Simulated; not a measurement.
Geometry relaxation of TiSe (part 1 of 2)

The run: geometry relaxation of TiSe (P6/mmm, 6 atoms in the cell). Method and program: DFT PBE, scalar-relativistic, plane waves, PAW, spin-polarised.

The structure was made by a generator, so it may or may not be a known phase.

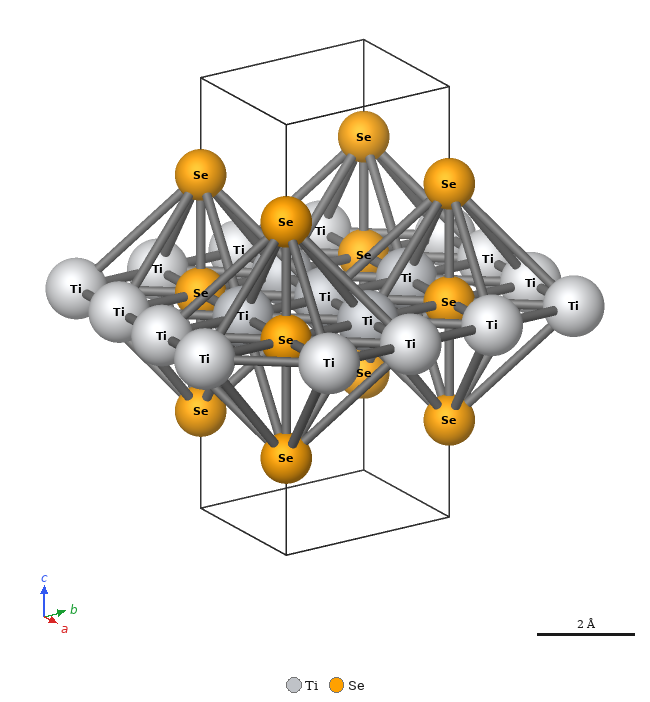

The input geometry (ball-and-stick view of the cell of the calculation, seen slightly off an axis; neighbours outside the cell are drawn fainter). Near neighbours in the crystal (not all of them lie inside the picture): Ti has 6 Se at 2.61 to 3.60 Å and 4 Ti at 2.61 Å; Se has 1 Se at 2.49 Å and 6 Ti at 3.60 Å; Se has 2 Se at 2.49 Å and 6 Ti at 2.61 Å.

The input:
```yaml
crystal:
  lattice:
    - [5.2156319002, 3.5e-09, 0.0]
    - [-2.6078159531, 4.5168697206, 0.0]
    - [0.0, 0.0, 9.0650391819]
  atoms:
    - { symbol: Ti, position: [0.5, 0.0, 0.5], spin: 1.0 }
    - { symbol: Ti, position: [1.0, 0.5, 0.5], spin: 1.0 }
    - { symbol: Ti, position: [0.5, 0.5, 0.5], spin: 1.0 }
    - { symbol: Se, position: [0.0, 0.0, 0.2256499879] }
    - { symbol: Se, position: [1.0, 1.0, 0.7743500121] }
    - { symbol: Se, position: [0.0, 0.0, 0.5] }
basis:
  ecutwfc: 420
kpoints:
  mp_grid: { grid: [6, 6, 2] }
hamiltonian:
  xc: pbe
scf:
  occupations: { method: gaussian, width: 0.1 }
  lower_state_search: "off"
output:
  forces: true
  stress: true
  eigenvalues: true
  populations: true
magnetization:
  spin_polarized: true
relax:
  adjacent_minimum: "off"
  f_tol: 0.04
  max_steps: 70
  cell: { stress_tol: 0.4 }
```

Launched with:
```bash
dft run input.yaml --threads 1 --pin off --max-ram 2560MiB --backend cpu --events-out ev --progress --plain --runs-dir out
```

The program's output:
```
Engine: dft, x86_64-unknown-linux-gnu
Pseudopotentials: kind: paw
Pseudopotential: Ti, paw, valence charge 12, recommended cutoff 420 eV (normal), Ti.paw
Pseudopotential: Se, paw, valence charge 16, recommended cutoff 420 eV (normal), Se.paw
Functional definition: PBE
  parameter kappa = 0.804
  parameter beta = 0.06672455060314922
  exchange = pbe_x(kappa = kappa, mu = beta*pi^2/3)
  correlation = pbe_c(beta = beta)
Crystal: 6 atoms, lattice volume = 213.557 Å³
Basis set: ecut = 420 eV, 4165 PW (Γ), exchange–correlation on 72×72×128 points (8 copies of the dense FFT grid, shifted against one another)
Bands: 53, of which v1, the nominal top of the filled ones, is band 42 counted from 1 (41 counted from 0)
Symmetry: 24 space group operations
Space group: P6/mmm (ITA 191), of the structure as read, at distance tolerance 6.0e-5 Å
Magnetic group: BNS 191.233 (UNI 1463), of the structure as read, at distance tolerance 6.0e-5 Å
k-points: 14 of 72
Non-local potential: Ti, projectors of the file, l = 0: 3, l = 1: 2, l = 2: 3, l = 3: 1
Non-local potential: Se, projectors of the file, l = 0: 2, l = 1: 2, l = 2: 3, l = 3: 1
PAW form: soft (Blöchl's): semilocal exchange-correlation on the pseudo side does not see the compensation charge
PAW one-centre angular grid: Ti, 590 points (default); XC on 64 Gauss nodes
PAW one-centre angular grid: Se, 590 points (default); XC on 64 Gauss nodes
Initial density: superposition of atomic densities (chi_scale 0.1, normalization cell, long waves kept (reshape's long-wave potential 0.67 eV rms))
Starting moments: Σ|m| = 3 μB on 3 of 6 sites
Initial wavefunctions: pseudopotential atomic-orbital guess
Functional: x = pbe(κ = 0.804, μ = 0.2195149727645171), c = pbe(β = 0.06672455060314922)
SCF iter   1: F=—  HF=-23948.442081 eV  |F-HF|=—  |Δ(HF+E_count)|=         —  Δρ=1.25e-1 (↑1.25e-1 ↓1.21e-1)  dr2=4.56e2  dr2_m=1.02e-1  M=3.149 μB ∫|m|=3.403 μB  β_m=1.00  ethr=3.10e-3  ⟨swp⟩=7.5  Hψ=6125  notcnv=0
preconditioner: auto → none  [metal: Δε(μ)=0.004 eV  Ē_g=5.297 eV  σ=0.100 eV  W_gap=0.02  n_scr=36 (ndim 8)  ℏωp=13.9 eV  f_vac=0.307  D(μ)=9.04/eV (n_scr^D=66)  sad-step TF]
SCF iter   2: F=—  HF=-23908.520225 eV  |F-HF|=—  |Δ(HF+E_count)|=    3.99e1  Δρ=4.21e-2 (↑4.21e-2 ↓3.47e-2)  dr2=4.44e1  dr2_m=8.69e-1  M=0.517 μB ∫|m|=1.261 μB  β_m=0.30  ethr=3.10e-3  ⟨swp⟩=4.1  Hψ=3769  notcnv=0  defer=93
SCF iter   3: F=—  HF=-23906.342381 eV  |F-HF|=—  |Δ(HF+E_count)|=    2.18e0  Δρ=4.59e-2 (↑4.59e-2 ↓2.40e-2)  dr2=2.14e1  dr2_m=4.69e-1  M=1.102 μB ∫|m|=1.146 μB  β_m=0.30  ethr=3.10e-3  ⟨swp⟩=4.0  Hψ=3323  notcnv=0  defer=95
SCF iter   4: F=—  HF=-23903.253840 eV  |F-HF|=—  |Δ(HF+E_count)|=    3.09e0  Δρ=2.75e-2 (↑2.75e-2 ↓1.03e-2)  dr2=2.78e0  dr2_m=3.32e-1  M=0.559 μB ∫|m|=0.863 μB  β_m=0.30  ethr=3.10e-3  ⟨swp⟩=3.8  Hψ=2697  notcnv=0  defer=81
SCF iter   5: F=—  HF=-23902.912061 eV  |F-HF|=—  |Δ(HF+E_count)|=   3.42e-1  Δρ=1.04e-2 (↑9.28e-3 ↓1.04e-2)  dr2=4.28e-1  dr2_m=1.45e-1  M=0.549 μB ∫|m|=0.967 μB  β_m=0.30  ethr=3.10e-3  ⟨swp⟩=3.5  Hψ=2666  notcnv=0  defer=62
SCF iter   6: F=—  HF=-23902.907769 eV  |F-HF|=—  |Δ(HF+E_count)|=   4.29e-3  Δρ=8.10e-3 (↑8.10e-3 ↓6.36e-3)  dr2=1.35e-1  dr2_m=9.11e-2  M=0.539 μB ∫|m|=0.799 μB  β_m=0.30  ethr=5.10e-4  ⟨swp⟩=2.2  Hψ=2030  notcnv=0  defer=62
SCF iter   7: F=—  HF=-23902.922996 eV  |F-HF|=—  |Δ(HF+E_count)|=   1.52e-2  Δρ=6.12e-3 (↑4.02e-3 ↓6.12e-3)  dr2=3.40e-2  dr2_m=4.89e-2  M=0.523 μB ∫|m|=0.786 μB  β_m=0.30  ethr=1.61e-4  ⟨swp⟩=2.1  Hψ=2052  notcnv=0  defer=60
Mixer restart at iter 7: flushing history
spin-set hold released at iteration 7 (site moments contracting): the magnetisation degrees of freedom join the quasi-Newton model from the next iteration; the mixer history was flushed
SCF iter   8: F=—  HF=-23902.941124 eV  |F-HF|=—  |Δ(HF+E_count)|=   1.81e-2  Δρ=5.56e-3 (↑5.56e-3 ↓2.94e-3)  dr2=1.10e-1  dr2_m=3.31e-2  M=0.506 μB ∫|m|=0.688 μB  β_m=0.31  ethr=4.05e-5  ⟨swp⟩=2.0  Hψ=2000  notcnv=0  defer=60
SCF iter   9: F=—  HF=-23902.950613 eV  |F-HF|=—  |Δ(HF+E_count)|=   9.49e-3  Δρ=5.07e-3 (↑2.09e-3 ↓5.07e-3)  dr2=1.62e-1  dr2_m=2.00e-2  M=0.485 μB ∫|m|=0.707 μB  β_m=0.08  ethr=4.05e-5  ⟨swp⟩=2.3  Hψ=2065  notcnv=0  defer=60
SCF iter  10: F=—  HF=-23902.940079 eV  |F-HF|=—  |Δ(HF+E_count)|=   1.05e-2  Δρ=2.68e-3 (↑2.68e-3 ↓2.55e-3)  dr2=2.06e-4  dr2_m=1.33e-2  M=0.473 μB ∫|m|=0.636 μB  β_m=0.17  ethr=4.05e-5  ⟨swp⟩=2.1  Hψ=1977  notcnv=0  defer=59
SCF iter  11: F=—  HF=-23902.946937 eV  |F-HF|=—  |Δ(HF+E_count)|=   6.86e-3  Δρ=1.43e-3 (↑9.25e-4 ↓1.43e-3)  dr2=1.65e-3  dr2_m=2.69e-3  M=0.427 μB ∫|m|=0.530 μB  β_m=0.27  ethr=2.45e-7  ⟨swp⟩=3.0  Hψ=2872  notcnv=0  defer=59
SCF iter  12: F=—  HF=-23902.948683 eV  |F-HF|=—  |Δ(HF+E_count)|=   1.75e-3  Δρ=3.35e-4 (↑3.35e-4 ↓3.19e-4)  dr2=1.68e-5  dr2_m=2.05e-4  M=0.375 μB ∫|m|=0.431 μB  β_m=0.47  ethr=2.45e-7  ⟨swp⟩=2.7  Hψ=2790  notcnv=0  defer=59
SCF iter  13: F=—  HF=-23902.949180 eV  |F-HF|=—  |Δ(HF+E_count)|=   4.98e-4  Δρ=2.08e-4 (↑2.08e-4 ↓1.76e-4)  dr2=2.11e-5  dr2_m=7.07e-5  M=0.346 μB ∫|m|=0.381 μB  β_m=0.69  ethr=2.00e-8  ⟨swp⟩=3.0  Hψ=2888  notcnv=0  defer=59
SCF iter  14: F=—  HF=-23902.949477 eV  |F-HF|=—  |Δ(HF+E_count)|=   2.96e-4  Δρ=1.06e-4 (↑1.06e-4 ↓9.53e-5)  dr2=1.68e-5  dr2_m=1.85e-5  M=0.308 μB ∫|m|=0.325 μB  β_m=0.70  ethr=2.00e-8  ⟨swp⟩=3.0  Hψ=2952  notcnv=0  defer=59
SCF iter  15: F=—  HF=-23902.949537 eV  |F-HF|=—  |Δ(HF+E_count)|=   5.97e-5  Δρ=9.19e-5 (↑9.19e-5 ↓8.82e-5)  dr2=1.49e-6  dr2_m=1.57e-5  M=0.290 μB ∫|m|=0.303 μB  β_m=0.85  ethr=1.99e-8  ⟨swp⟩=2.4  Hψ=2462  notcnv=0  defer=59
SCF iter  16: F=—  HF=-23902.949605 eV  |F-HF|=—  |Δ(HF+E_count)|=   6.84e-5  Δρ=6.39e-5 (↑6.34e-5 ↓6.39e-5)  dr2=1.85e-6  dr2_m=7.73e-6  M=0.259 μB ∫|m|=0.268 μB  β_m=0.92  ethr=1.77e-9  ⟨swp⟩=3.0  Hψ=2999  notcnv=0  defer=59
SCF iter  17: F=—  HF=-23902.949660 eV  |F-HF|=—  |Δ(HF+E_count)|=   5.50e-5  Δρ=3.56e-5 (↑3.56e-5 ↓2.62e-5)  dr2=1.28e-6  dr2_m=1.74e-6  M=0.207 μB ∫|m|=0.214 μB  β_m=0.93  ethr=1.77e-9  ⟨swp⟩=4.0  Hψ=3133  notcnv=0  defer=59
SCF iter  18: F=—  HF=-23902.949673 eV  |F-HF|=—  |Δ(HF+E_count)|=   1.32e-5  Δρ=1.86e-5 (↑1.86e-5 ↓1.56e-5)  dr2=6.10e-6  dr2_m=2.92e-7  M=0.177 μB ∫|m|=0.183 μB  β_m=0.74  ethr=1.52e-9  ⟨swp⟩=3.2  Hψ=3012  notcnv=0  defer=61
SCF iter  19: F=—  HF=-23902.949674 eV  |F-HF|=—  |Δ(HF+E_count)|=   4.69e-7  Δρ=1.57e-5 (↑1.57e-5 ↓1.35e-5)  dr2=6.05e-6  dr2_m=1.12e-7  M=0.173 μB ∫|m|=0.180 μB  β_m=0.54  ethr=1.52e-9  ⟨swp⟩=2.9  Hψ=2528  notcnv=0  defer=61
SCF iter  20: F=—  HF=-23902.949674 eV  |F-HF|=—  |Δ(HF+E_count)|=   1.64e-7  Δρ=1.01e-5 (↑8.07e-6 ↓1.01e-5)  dr2=4.77e-7  dr2_m=7.31e-8  M=0.169 μB ∫|m|=0.175 μB  β_m=0.44  ethr=1.52e-9  ⟨swp⟩=2.1  Hψ=2098  notcnv=0  defer=61
iter 21 did not close the SCF: its close was put off for a magnetic moment that had not settled (scf_convergence_deferred on its scf_iter line)
SCF iter  21: F=-23902.949674 eV  HF=-23902.949674 eV  |F-HF|=1.13e-8  |Δ(HF+E_count)|=   3.59e-7  Δρ=5.19e-6 (↑4.52e-6 ↓5.19e-6)  dr2=5.41e-8  dr2_m=3.55e-8  M=0.165 μB ∫|m|=0.171 μB  β_m=0.67  ethr=1.19e-10  ⟨swp⟩=10.4  Hψ=6645  notcnv=0
iter 22 did not close the SCF: its close was put off for a magnetic moment that had not settled (scf_convergence_deferred on its scf_iter line)
SCF iter  22: F=-23902.949674 eV  HF=-23902.949674 eV  |F-HF|=5.08e-9  |Δ(HF+E_count)|=   3.71e-7  Δρ=2.54e-6 (↑2.14e-6 ↓2.54e-6)  dr2=8.98e-9  dr2_m=9.21e-9  M=0.159 μB ∫|m|=0.166 μB  β_m=0.79  ethr=6.45e-11  ⟨swp⟩=2.7  Hψ=5186  notcnv=0
iter 23 did not close the SCF: its close was put off for a magnetic moment that had not settled (scf_convergence_deferred on its scf_iter line)
SCF iter  23: F=-23902.949675 eV  HF=-23902.949675 eV  |F-HF|=1.07e-9  |Δ(HF+E_count)|=   1.15e-7  Δρ=7.92e-7 (↑5.44e-7 ↓7.92e-7)  dr2=2.09e-9  dr2_m=6.95e-10  M=0.154 μB ∫|m|=0.161 μB  β_m=0.73  ethr=1.07e-11  ⟨swp⟩=2.5  Hψ=4960  notcnv=0
iter 24 did not close the SCF: its close was put off for a magnetic moment that had not settled (scf_convergence_deferred on its scf_iter line)
SCF iter  24: F=-23902.949675 eV  HF=-23902.949675 eV  |F-HF|=1.46e-9  |Δ(HF+E_count)|=   3.92e-9  Δρ=4.86e-7 (↑4.04e-7 ↓4.86e-7)  dr2=2.23e-9  dr2_m=2.24e-10  M=0.153 μB ∫|m|=0.159 μB  β_m=0.60  ethr=2.49e-12  ⟨swp⟩=1.4  Hψ=4744  notcnv=0
iter 25 did not close the SCF: its close was put off for a magnetic moment that had not settled (scf_convergence_deferred on its scf_iter line)
SCF iter  25: F=-23902.949675 eV  HF=-23902.949675 eV  |F-HF|=2.36e-10  |Δ(HF+E_count)|=  4.11e-10  Δρ=2.38e-7 (↑2.38e-7 ↓2.23e-7)  dr2=3.82e-12  dr2_m=1.03e-10  M=0.153 μB ∫|m|=0.159 μB  β_m=0.75  ethr=2.49e-12  ⟨swp⟩=1.3  Hψ=3450  notcnv=0
SCF iter  26: F=-23902.949675 eV  HF=-23902.949675 eV  |F-HF|=1.09e-11  |Δ(HF+E_count)|=   1.48e-9  Δρ=6.59e-8 (↑6.59e-8 ↓6.28e-8)  dr2=4.80e-13  dr2_m=7.99e-12  M=0.153 μB ∫|m|=0.159 μB  ethr=1.00e-12  ⟨swp⟩=1.0  Hψ=4456  notcnv=0
SCF 1 converged in 26 iterations: F = -23902.949675 eV  dr2 = 4.80e-13
  greatest PAW one-centre occupation: 1.000 electrons in one spin orbital (limit 2), on the Se atom at site 5 (counted from 0), in its partial waves of l = 2
relax step   1: F+E_penalty+E_count = -23902.94967456 eV  Δ(F+E_penalty+E_count) = +0.000e0 eV  max|allowed force component| = 6.492e-3 eV/Å  Δτ_max = 0.0000 Å  P = -0.046 GPa  Ω = 213.557 Å³  (26 SCF iters, dr2 threshold 1.00e-7 eV, accepted)
Initial density: handed on by an earlier stage of this run
Starting moments: Σ|m| = 3 μB on 3 of 6 sites; this step starts from the density that it was given
Initial wavefunctions: pseudopotential atomic-orbital guess (no wavefunctions were taken with the density)
iter 1 solved again at ethr=3.12e-7 eV; its pass at ethr=3.10e-3 eV (dr2=2.62e-4 eV) is discarded
SCF iter   1: F=—  HF=-23902.949552 eV  |F-HF|=—  |Δ(HF+E_count)|=         —  Δρ=5.90e-7 (↑5.90e-7 ↓4.86e-7)  dr2=4.30e-9  dr2_m=2.16e-11  M=0.153 μB ∫|m|=0.159 μB  β_m=0.30  ethr=3.12e-7  ⟨swp⟩=3.9  Hψ=9100  notcnv=0
eigensolver tolerance schedule: the retry pair's looser diagonalisation over-reported the residual by 60983.42 of it (diagonalisation noise at an unbounded share of the residual, at the tolerance the schedule requests for it); recorded, not acted on — ethr = c·dr2/N_el stays at c = 1.0e-1
preconditioner: auto → none  [metal: Δε(μ)=0.025 eV  Ē_g=5.925 eV  σ=0.100 eV  W_gap=0.14  n_scr=36 (ndim 8)  ℏωp=13.9 eV  f_vac=0.329  D(μ)=7.46/eV (n_scr^D=66)]
SCF iter   2: F=—  HF=-23902.949675 eV  |F-HF|=—  |Δ(HF+E_count)|=   1.22e-4  Δρ=4.97e-7 (↑4.97e-7 ↓4.12e-7)  dr2=7.55e-9  dr2_m=1.17e-11  M=0.153 μB ∫|m|=0.159 μB  β_m=0.30  ethr=5.12e-12  ⟨swp⟩=4.0  Hψ=3931  notcnv=0
SCF iter   3: F=-23902.949675 eV  HF=-23902.949675 eV  |F-HF|=1.13e-9  |Δ(HF+E_count)|=  8.04e-10  Δρ=2.87e-7 (↑2.55e-7 ↓2.87e-7)  dr2=1.34e-9  dr2_m=8.93e-12  M=0.153 μB ∫|m|=0.159 μB  ethr=4.57e-12  ⟨swp⟩=4.1  Hψ=4774  notcnv=0
the starting moments were not kept: the SCF closed with an absolute magnetisation of 1.5e-1 μB, where they sum to 3 μB in size (3 sites). That is at most 0.1 of that sum.
SCF 2 converged in 3 iterations: F = -23902.949675 eV  dr2 = 1.34e-9
relax step   2: F+E_penalty+E_count = -23902.94967456 eV  Δ(F+E_penalty+E_count) = +8.549e-10 eV  max|allowed force component| = 6.495e-3 eV/Å  Δτ_max = 0.0000 Å  P = -0.046 GPa  Ω = 213.557 Å³  stress off target by 1.32e-1 GPa  SCF on the basis re-selected at this cell (its energy is not comparable with the rows above)  (3 SCF iters)
```

Cost: the PBE cell relaxation behind this (6 atoms in its input) needed 2.3 min (wall time) on one thread of Intel Xeon Platinum 8259CL (Skylake/Cascade Lake), with a peak memory of 0.71 GiB. The host was shared with other jobs. The program was a development build.
